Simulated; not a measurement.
**BClH₂O₂ (SMILES OB(O)Cl): density, localisation and related maps**

Input

```
crystal:
  periodic: [false, false, false]
  atoms:
    - { symbol: O, position_ang: [-0.2331, 1.2248, -0.3863] }
    - { symbol: B, position_ang: [-0.1843, -0.1431, -0.0329] }
    - { symbol: O, position_ang: [-1.35317, -0.93963, -0.23543] }
    - { symbol: Cl, position_ang: [1.24906, -0.89992, 0.69039] }
    - { symbol: H, position_ang: [0.0095, 1.2964, -1.3624] }
    - { symbol: H, position_ang: [-1.28318, -1.30047, -1.16755] }
basis:
  gaussian: { orbitals: def2-SVP }
hamiltonian:
  xc: hf
relax:
  f_tol: 0.015
  max_steps: 40
output:
  orbitals: {}
```

Command:

```sh
dft run input.yaml --threads 1 --pin off --max-ram 2048MiB --backend cpu --events-out ev --progress --plain --runs-dir out
```

The fields are those of the relaxed geometry.

Computed with RHF/def2-SVP.

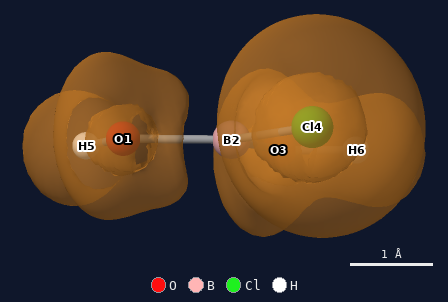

Figure 1. Isosurface of the ELF at 0.75 (orange), seen from one side. Core shells and regions of very low density are left out.

Describe the localisation domains.

Answer. At this value the surface marks out one region on Cl in which the atom's valence shell and bonds are merged and two joined regions spread over several atoms (H, O), in which their bonds and any lone pairs are merged. Profiles from the grid: B–O (1.34 Å): the ELF peaks at about 0.90 between the atoms, as expected for a polar covalent bond. B–Cl (1.78 Å): the ELF peaks at about 0.95 between the atoms: a polar covalent bond.

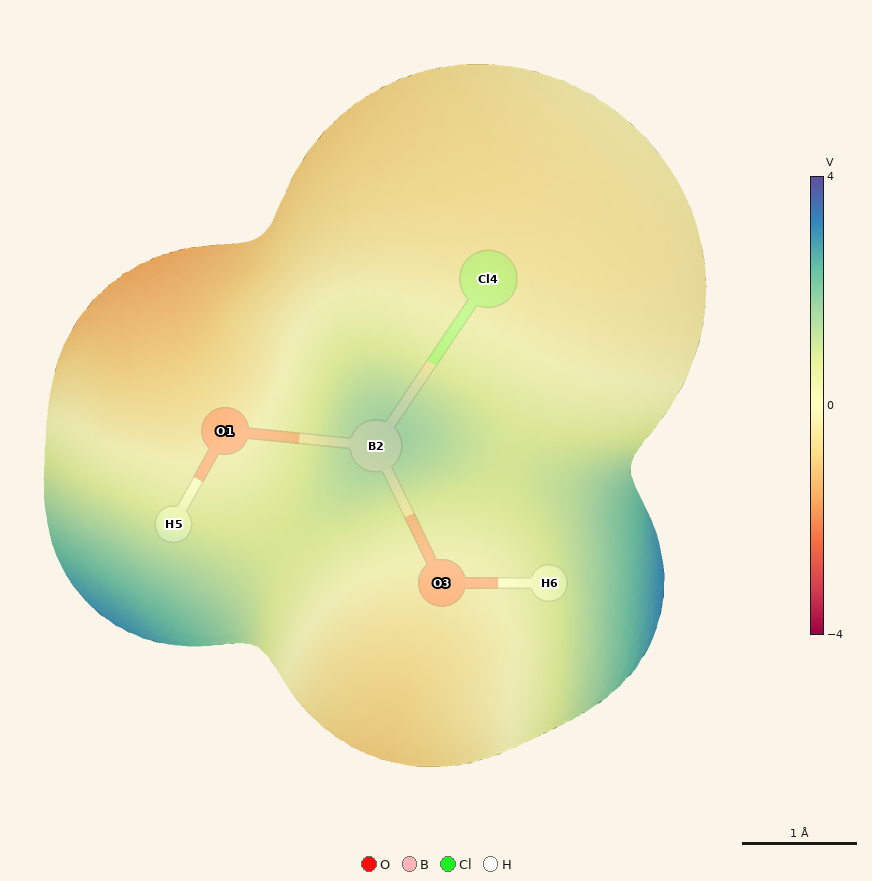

Figure 2. The molecular electrostatic potential painted on the density surface at 0.002 e/bohr³, seen across its widest extent; red is negative and blue positive.

Describe the electrostatic potential map.

Answer. The most negative region (about −1.5 V) lies over O1, the most positive (about +3.1 V) over H6. O1 is a likely acceptor of a hydrogen bond.

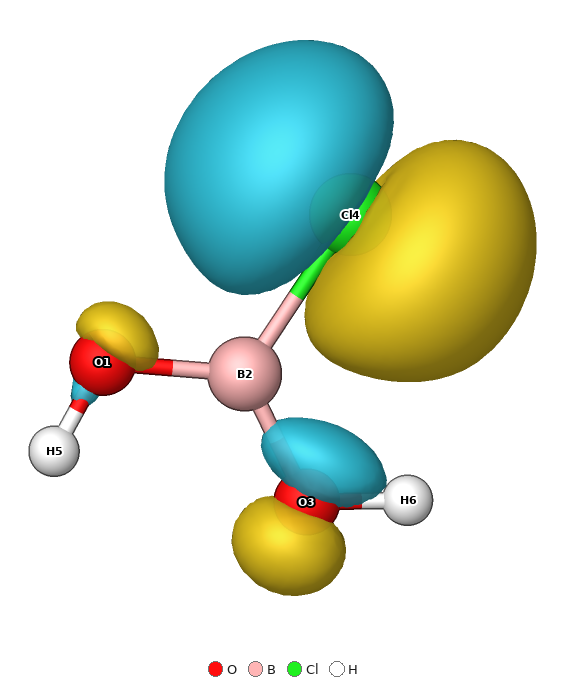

Figure 3. The HOMO at ±0.1 Å⁻³ᐟ² (yellow and cyan are the two phases), seen across its widest extent.

What is the character of this orbital?

Answer. It lies mainly on Cl4 (about 90 %); it is symmetric in the molecular plane (an in-plane orbital: σ, lone-pair or in-plane π type); largely a lone pair of Cl4. Its energy is −12.39 eV.

Time and hardware: the run behind this (6 atoms in its input) took 18 s of wall time on one thread of AMD EPYC 7R43 (Zen 3), with a peak memory of 0.14 GiB. The host was shared, so the time is rough. The program was a development build.
